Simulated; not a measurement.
# Zr2B: from a guess to a relaxed structure, part 2 of 2

Aim: relax a trial structure of Zr2B and see where it ends.

DFT PBE, scalar-relativistic, plane waves, PAW.

## Step 4: Coarse relaxation, continued

The end of the coarse run is made exact in the group found at a tolerance of 0.06 Å and reduced to its primitive cell.

input.yaml

```yaml
crystal:
  lattice:
    - [4.515619807, 0.0, 0.0]
    - [-2.2578099035, 3.9106414667, 0.0]
    - [0.0, 0.0, 2.819498005]
  atoms:
    - { symbol: Zr, position: [0.3333333333, 0.6666666667, 0.5] }
    - { symbol: Zr, position: [0.6666666667, 0.3333333333, 0.5] }
    - { symbol: B, position: [0.0, 0.0, 0.0] }
basis:
  ecutwfc: 420
kpoints:
  mp_grid: { grid: [6, 6, 6] }
hamiltonian:
  xc: pbe
scf:
  occupations: { method: gaussian, width: 0.1 }
  lower_state_search: "off"
output:
  forces: true
  stress: true
  eigenvalues: true
relax:
  adjacent_minimum: "off"
  f_tol: 0.04
  max_steps: 70
  cell: { stress_tol: 0.4 }
```

On the command line:

```
$ dft run input.yaml --threads 1 --pin off --max-ram 2560MiB --backend cpu --events-out ev --progress --plain --runs-dir out
```

The log of the run, shortened:

```text
[...]
relax step   4: F+E_penalty+E_count = -8520.70009559 eV  Δ(F+E_penalty+E_count) = -1.340e-4 eV  max|allowed force component| = 4.318e-17 eV/Å  Δτ_max = 0.0000 Å  P = +0.006 GPa  Ω = 50.120 Å³  stress off target by 4.47e-2 GPa  SCF on the basis re-selected at this cell (its energy is not [...]
SCF converged after 7 iterations
Free energy (F): -8520.700096 eV
[...]
E sigma→0 (E₀):  -8520.691231 eV
Entropy (-TS):   -0.017730 eV (-5.910 meV/atom)
Fermi energy:    14.354441 eV
[...]
--- Forces (eV/Å), atoms counted from 1 ---
  atom   1  Zr     0.00000000     0.00000000     0.00000000
  atom   2  Zr     0.00000000    -0.00000000     0.00000000
  atom   3  B      0.00000000     0.00000000     0.00000000
[...]
--- Stress (GPa, compression-positive) ---
        0.030585      -0.000000       0.000000
       -0.000000       0.030585       0.000000
        0.000000       0.000000      -0.044656
  P = ⅓ Tr σ = 0.0055 GPa (0.055 kbar)
--- Band table (eV; the first three rows and the last of 28) ---
  k-point 0: bands = ["-34.4063", "-33.7571", "-13.1976", "-13.1976", "-11.6031", "-11.4403", "-11.4403", "-11.1518", "5.9851", "11.8090", "11.8090", "11.8912", "14.2941", "15.5705", "15.5705", "16.8386", "17.2583", "17.2583"]
[...]
--- Relaxed structure (3 steps of the walk, 2 accepted, 1 SCFs on fresh bases) ---
  F+E_penalty+E_count = -8520.70009559 eV   max|allowed force component| = 4.318e-17 eV/Å   (the final SCF, on the basis selected at the relaxed cell)
  cell:  # Å, volume = 50.1202 Å³
    - [4.521251124239927, 0.0, 0.0]
    - [-2.2606255621199636, 3.91551833048073, 0.0]
    - [0.0, 0.0, 2.8311626445013287]
  atoms:
    - { symbol: Zr, position: [0.3333333333333333, 0.6666666666666666, 0.5] }
    - { symbol: Zr, position: [0.6666666666666666, 0.3333333333333333, 0.5] }
    - { symbol: B, position: [-1.3192554020222223e-35, -6.429657538074474e-35, 0.0] }
```

Wall time 8.9 s (1 thread of Intel Xeon Platinum 8259CL at 2.50GHz (Skylake/Cascade Lake), shared host); peak memory 0.38 GiB.

## Step 5: Spin check on a coarse mesh

input.yaml

```yaml
crystal:
  lattice:
    - [4.5212511242, 0.0, 0.0]
    - [-2.2606255621, 3.9155183305, 0.0]
    - [0.0, 0.0, 2.8311626445]
  atoms:
    - { symbol: Zr, position: [0.3333333333, 0.6666666667, 0.5], spin: 1.0 }
    - { symbol: Zr, position: [0.6666666667, 0.3333333333, 0.5], spin: 1.0 }
    - { symbol: B, position: [0.0, 0.0, 0.0] }
basis:
  ecutwfc: 420
kpoints:
  mp_grid: { grid: [6, 6, 6] }
hamiltonian:
  xc: pbe
scf:
  occupations: { method: gaussian, width: 0.1 }
  lower_state_search: "off"
output:
  forces: true
  stress: true
  eigenvalues: true
  populations: true
magnetization:
  spin_polarized: true
```

On the command line:

```
$ dft run input.yaml --threads 1 --pin off --max-ram 2560MiB --backend cpu --events-out ev --progress --plain --runs-dir out
```

The log of the run, shortened:

```text
[...]
SCF converged after 18 iterations
Magnetization: -0.0000 μB (13.5000 up, 13.5000 down)
Absolute magnetization: 0.0000 μB (∫|ρ↑−ρ↓|, with the PAW one-centre terms)
Spin contamination: 0.0000 ħ² per cell (⟨S²⟩ above its minimum at these occupations)
Per-site moments (μB) at R_I (Å): [(-9.055310811992338e-6, 1.0767675408800959), (-9.055310812004125e-6, 1.0767675408800959), (2.0828126337103834e-6, 1.16785459085625)]
Free energy (F): -8520.700096 eV
[...]
E sigma→0 (E₀):  -8520.691231 eV
Entropy (-TS):   -0.017730 eV (-5.910 meV/atom)
Fermi energy:    14.354442 eV
[...]
--- Forces (eV/Å), atoms counted from 1 ---
  atom   1  Zr     0.00000000     0.00000000     0.00000000
  atom   2  Zr     0.00000000    -0.00000000     0.00000000
  atom   3  B     -0.00000000     0.00000000     0.00000000
[...]
--- Stress (GPa, compression-positive) ---
        0.030596      -0.000000       0.000000
       -0.000000       0.030596       0.000000
        0.000000       0.000000      -0.044694
  P = ⅓ Tr σ = 0.0055 GPa (0.055 kbar)
--- Band table (eV; the first three rows and the last of 56) ---
  k-point 0 ↑: bands = ["-34.4063", "-33.7571", "-13.1976", "-13.1976", "-11.6031", "-11.4403", "-11.4403", "-11.1518", "5.9851", "11.8090", "11.8090", "11.8912", "14.2941", "15.5705", "15.5705", "16.8386", "17.2583", "17.2583", "18.9820"]
[...]
--- Löwdin populations: 3 sites ---
  site symbol       q [e]    m [muB]
     0     Zr     11.7564    -0.0000
     1     Zr     11.7564    -0.0000
     2      B      3.4181     0.0000
  spilling = 0.002557 (of n_electrons = 27.000000)
```

Run time: 10 s. Hardware: 1 thread of Intel Xeon Platinum 8259CL at 2.50GHz (Skylake/Cascade Lake), shared host; peak memory 0.38 GiB.

By site:

```csv
atom,Löwdin electrons
Zr1,11.76
Zr2,11.76
B3,3.42
```

The same cell is solved with trial moments on Zr. The largest site moment that stays is 0.00 μB and the cell's total 0.00 μB. The workflow keeps spin only above 0.25 μB on a site, so the next run goes without spin.

## Step 6: Final relaxation

The end of the coarse run is made exact in the group found at a tolerance of 0.06 Å and reduced to its primitive cell.

input.yaml

```yaml
crystal:
  lattice:
    - [4.5212511242, 0.0, 0.0]
    - [-2.2606255621, 3.9155183305, 0.0]
    - [0.0, 0.0, 2.8311626445]
  atoms:
    - { symbol: Zr, position: [0.3333333333, 0.6666666667, 0.5] }
    - { symbol: Zr, position: [0.6666666667, 0.3333333333, 0.5] }
    - { symbol: B, position: [0.0, 0.0, 0.0] }
basis:
  ecutwfc: 420
kpoints:
  mp_grid: { grid: [12, 12, 16] }
hamiltonian:
  xc: pbe
scf:
  occupations: { method: gaussian, width: 0.1 }
output:
  forces: true
  stress: true
  eigenvalues: true
  write_density: true
  write_potential: true
  elf: true
  volumetric_format: npy
relax:
  adjacent_minimum: "off"
  f_tol: 0.01
  max_steps: 80
  cell: { stress_tol: 0.05 }
```

On the command line:

```
$ dft run input.yaml --threads 1 --pin off --max-ram 2560MiB --backend cpu --events-out ev --progress --plain --runs-dir out
```

The log of the run, shortened:

```text
Warning: RAYON_NUM_THREADS=1 ignored (pool sized by the plan → 1); use --threads N
[...]
[... 4 set-up lines as earlier in the session ...]
[...]
Crystal: 3 atoms, lattice volume = 50.120 Å³
Basis set: ecut = 420 eV, 963 PW (Γ), exchange–correlation on 64×64×40 points (8 copies of the dense FFT grid, shifted against one another)
Bands: 18, of which v1, the nominal top of the filled ones, is band 14 counted from 1 (13 counted from 0)
[... 1 set-up line as earlier in the session ...]
Space group: P6/mmm (ITA 191), of the structure as read, at distance tolerance 3.7e-5 Å
k-points: 171 of 2304
[...]
SCF iter   1: F=—  HF=-8520.723238 eV  |F-HF|=—  |Δ(HF+E_count)|=         —  Δρ=4.40e-3  dr2=1.25e-2  ethr=1.77e-3  ⟨swp⟩=4.6  Hψ=12336  notcnv=0
[...]
        0.013028       0.000000       0.000000
        0.000000       0.013028       0.000000
        0.000000       0.000000      -0.003218
  P = ⅓ Tr σ = 0.0076 GPa (0.076 kbar)
--- Band table (eV; the first three rows and the last of 171) ---
  k-point 0: bands = ["-34.4301", "-33.7939", "-13.2147", "-13.2147", "-11.5968", "-11.4825", "-11.4825", "-11.1557", "5.9837", "11.7855", "11.7855", "11.8775", "14.2391", "15.5160", "15.5160", "16.7792", "17.3019", "17.3019"]
[...]
--- Relaxed structure (3 steps of the walk, 3 accepted, 1 SCFs on fresh bases) ---
  F+E_penalty+E_count = -8520.72608504 eV   max|allowed force component| = 6.168e-18 eV/Å   (the final SCF, on the basis selected at the relaxed cell)
  cell:  # Å, volume = 50.1492 Å³
    - [4.531109673406803, 0.0, 0.0]
    - [-2.2655548367034015, 3.9240560845037025, 0.0]
    - [0.0, 0.0, 2.820486894645011]
  atoms:
    - { symbol: Zr, position: [0.3333333333333333, 0.6666666666666666, 0.5] }
    - { symbol: Zr, position: [0.6666666666666666, 0.3333333333333333, 0.5] }
    - { symbol: B, position: [-1.9494418161163012e-35, -4.3721867294575296e-35, 0.0] }
```

It took 58 s on 1 thread of Intel Xeon Platinum 8259CL at 2.50GHz (Skylake/Cascade Lake), shared host; peak memory 0.48 GiB.

Step by step:

```csv
step,energy from step 1 (eV/cell),largest force component (eV/Å),pressure (GPa),volume (Å³)
1,0.0000,0.0000,0.02,50.12
2,-0.0001,0.0000,0.38,49.99
3,-0.0008,0.0000,0.01,50.15
4,-0.0008,0.0000,0.01,50.15
```

Step 1 is the start. Step 4 repeats the geometry before it on a plane-wave basis chosen anew for that cell, so its energy need not be comparable with the rows above.

|  | before | after | change |
| --- | --- | --- | --- |
| a (Å) | 4.521 | 4.531 | +0.2 % |
| b (Å) | 4.521 | 4.531 | +0.2 % |
| c (Å) | 2.831 | 2.820 | -0.4 % |
| volume (Å³/atom) | 16.71 | 16.72 | +0.1 % |
| shortest distance (Å) | 2.610 | 2.616 | +0.2 % |
| space group (0.01 Å) | P6/mmm | P6/mmm | same |

The run keeps the 24 symmetry operations of the start, so it could not have lowered the symmetry.

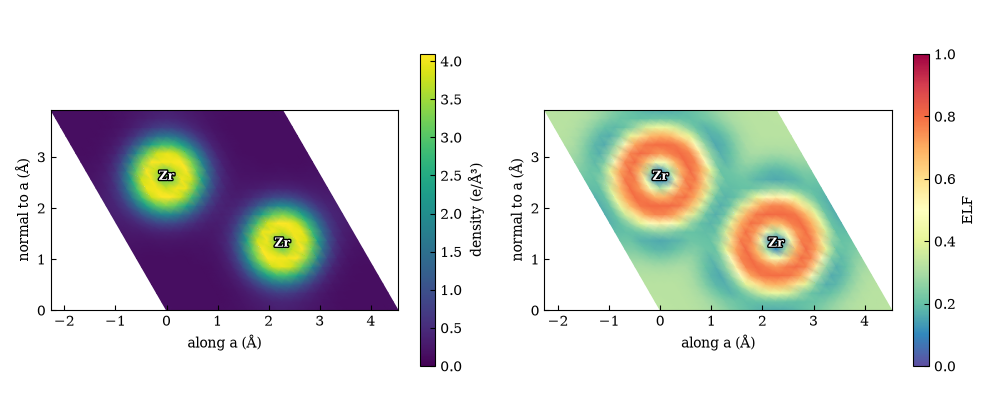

Density (left) and ELF (right) in a lattice plane of the grid's cell (edges 4.53 and 4.53 Å, at 0.500 of the third edge), which holds Zr. Only atoms in the plane are labelled. Both are smooth fields of the valence electrons: close to the nuclei they are not physical.

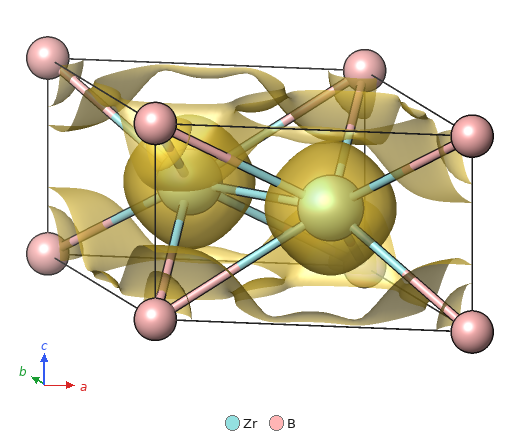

Surface of ELF = 0.52, drawn in one cell.

Outside the cores ELF peaks at 0.78 in the shell around B, 0.9 Å from B; 0.58 between the atoms, 1.9 Å from Zr.

## Step 7: A further run, with the input changed

input.yaml

```yaml
crystal:
  lattice:
    - [4.5311096734, 0.0, 0.0]
    - [-2.2655548367, 3.9240560845, 0.0]
    - [0.0, 0.0, 2.8204868946]
  atoms:
    - { symbol: Zr, position: [0.3333333333, 0.6666666667, 0.5] }
    - { symbol: Zr, position: [0.6666666667, 0.3333333333, 0.5] }
    - { symbol: B, position: [0.0, 0.0, 0.0] }
basis:
  ecutwfc: 420
kpoints:
  mp_grid: { grid: [12, 12, 16] }
hamiltonian:
  xc: lda+u
scf:
  occupations: { method: gaussian, width: 0.1 }
  max_iter: 80
output:
  forces: true
  eigenvalues: true
  stress: true
```

On the command line:

```
$ dft run input.yaml --threads 1 --pin off --max-ram 2560MiB --backend cpu --events-out ev --progress --plain --runs-dir out
```

The log of the run:

```text
Error: YAML parse error: error: line 15 column 7: hamiltonian.xc: unknown variant `lda+u`, expected one of `lda`, `lda-pw`, `pw92`, `pbe`, `pbesol`, `rpbe`, `revpbe`, `blyp`, `pbe0`, `revpbe0`, `b3lyp`, `b3lyp5`, `hse06`, `wpbeh`, `hiss`, `lc_wpbe`, `cam_b3lyp`, `hf`, `r2scan`, `r2scanh`, `r2scan0`, `r2scan50`
  --> <input>:15:7
   |
13 |   mp_grid: { grid: [12, 12, 16] }
14 | hamiltonian:
15 |   xc: lda+u
   |       ^ hamiltonian.xc: unknown variant `lda+u`, expected one of `lda`, `lda-pw`, `pw92`, `pbe`, `pbesol`, `rpbe`, `revpbe`, `blyp`, `pbe0`, `revpbe0`, `b3lyp`, `b3lyp5`, `hse06`, `wpbeh`, `hiss`, `lc_wpbe`, `cam_b3lyp`, `hf`, `r2scan`, `r2scanh`, `r2scan0`, `r2scan50`
16 | scf:
17 |   occupations: { method: gaussian, width: 0.1 }
   |
```

Run time: 0.04 s. Hardware: 1 thread of Intel Xeon Platinum 8259CL at 2.50GHz (Skylake/Cascade Lake), shared host; peak memory 0.029 GiB.

## Step 8: Why it ended so

The run ended at the input check. Its message: «line 15 column 7: hamiltonian.xc: unknown variant `lda+u`, expected one of `lda`, `lda-pw`, `pw92`, `pbe`, `pbesol`, `rpbe`, `revpbe`, `blyp`, ...»

The suspect setting: hamiltonian.xc is lda+u. The method's name matches nothing in the program's list.

What to do: set hamiltonian.xc to pbe. Any name on the list would pass the check; a listed functional of a like name need not be the same functional.

## Step 9: Results

What follows sums up all 2 parts. Changes of volume or cell count from the first structure of part 1.

| quantity | value |
| --- | --- |
| symmetry at the end (tolerance 0.05 Å) | space group P6/mmm (No. 191) |
| conventional cell | a = 4.531 Å, b = 4.531 Å, c = 2.820 Å, α = 90.00°, β = 90.00°, γ = 120.00° |
| volume | 16.72 Å³/atom |
| energy over the elements | +0.96 eV/atom |
| gap on the mesh | none (metal) |

What this shows: The space group P6/mmm (No. 191) is kept, and the volume per atom grows by 38.4 % from the first guess. The formation energy is positive, so the separate elements lie lower. No finished test with a distortion of lower symmetry is shown, so the end may be a saddle point. Other magnetic orders were not searched.
